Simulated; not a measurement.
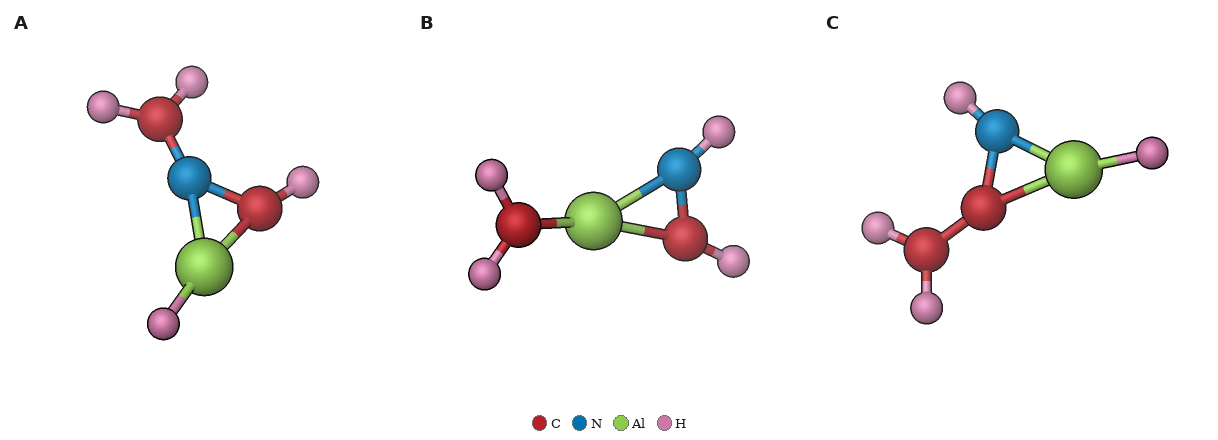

3 stationary structures of one formula. Geometries: PBE0-D4/def2-TZVP. Electronic energies: r2SCAN-D4/def2-TZVPP, without zero-point energy. No frequency run is at hand to confirm each as a minimum. Each is one conformer, not always the lowest.

### Which is lowest in energy, and by how much?

C is lowest (Cs); A lies 0.848 eV above it (Cs), B lies 1.143 eV above it.

Cost: 3 timed runs behind this (r2SCAN-D4/def2-TZVPP; inputs of 8 atoms) took 4.9 to 6 s of wall time each, on 2 threads of Intel Xeon Platinum 8259CL. The hosts were shared, so the times are rough. The program was a development build.
